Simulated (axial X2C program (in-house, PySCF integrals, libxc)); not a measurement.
# Run report: ReBe, relativistic diatomic calculation

- system: ReBe, single determinant with M_S = 5/2 and |Λ| = 0 (not the lowest found).
- method: PBE0, spin-free X2C-1e, Re dyall-cv3z, Be dyall-cv3z (cores contracted) (axial X2C program (in-house, PySCF integrals, libxc))

Key numbers:

```tsv
quantity	value
outcome	converged
largest ⟨S²⟩ along the curve	8.80
hardware	1 thread of Arm Neoverse V1, 24 GiB of memory available, shared host
wall time	15 s
peak memory	0.65 GiB
```

Notes:

Caveats: 5 of the 10 points asked for were kept.

The input:
```
{"zs": [75, 4], "q": 0, "bas": ["dyall-cv3z", "dyall-cv3z"], "levels": ["PBE0", "HF", "r2SCAN"], "cc": true, "r0": 2.33, "thr": -2.0, "nmax": 90, "npts": 10, "nst": 2, "ntry": 6}
```

The line is the task of a batch: nuclear charges, charge, bases, the levels to run, a first guess of the distance and further settings. This report covers PBE0 without spin-orbit coupling. The log is that of the reference distance 2.199 Å, started from orbitals converged before.

Launched within a batch (the task file carries these settings):
```bash
python <driver script> task.json out
```

Log:
```
spin-free X2C-1e  PBE0
basis functions 239  fitting functions 1141  grid points 5083
iter        total energy     max residual
   1     -16708.198613201     8.41e-05
   2     -16708.198613330     5.63e-05
   3     -16708.198613417     5.52e-05
   4     -16708.198613440     3.40e-05
   5     -16708.198613453     1.89e-05
   6     -16708.198613455     1.21e-05
converged
one-electron -23065.55812478  Coulomb 6624.53678141  exact exchange -83.52449486  xc functional -255.84611914  nuclear repulsion 72.19334392
```

The points of the curve:

| R (Å) | E (hartree) | dipole (D; origin at the first atom, positive when the second is positive) | highest filled (eV) | lowest empty (eV) |
| --- | --- | --- | --- | --- |
| 2.067 | −16708.191596 | −0.79 | −4.98 | −2.62 |
| 2.133 | −16708.196078 | −0.64 | −4.89 | −2.50 |
| 2.199 | −16708.198613 | −0.47 | −4.81 | −2.39 |
| 2.276 | −16708.199694 | −0.26 | −4.72 | −2.30 |
| 2.353 | −16708.199368 | −0.03 | −4.66 | −2.23 |

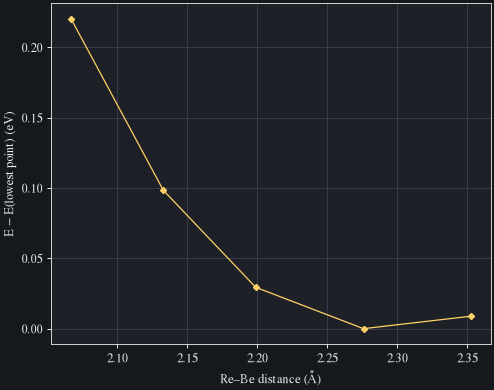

Fig. 1: Energy at 5 bond lengths, for one set of occupations held fixed; the line joins the points. The lowest point is at 2.28 Å; the points are too few or too rough near it for spectroscopic constants. The lowest point lies 0.63 eV below Re + Be.

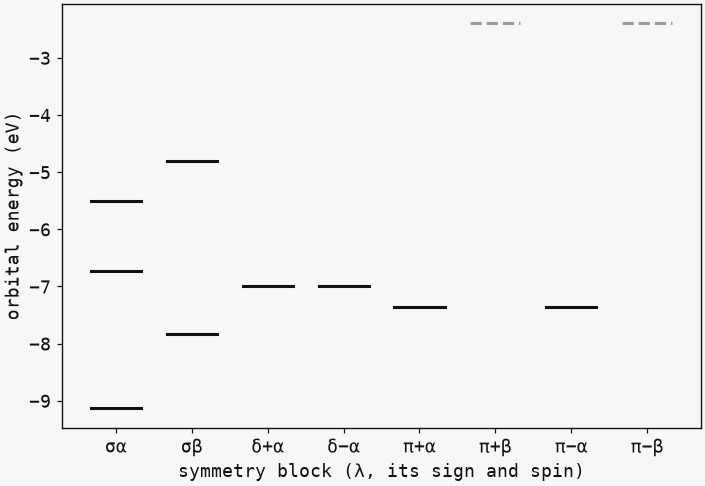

Fig. 2: Orbital energies near the frontier at 2.20 Å, filled (solid) and empty (dashed); a label such as π−α means λ = −1 and α spin. The highest filled orbital (σβ; 55 % Re d, 32 % Re s) lies at −4.81 eV, the lowest empty one (π+β; 57 % Re d, 35 % Be p) at −2.39 eV.
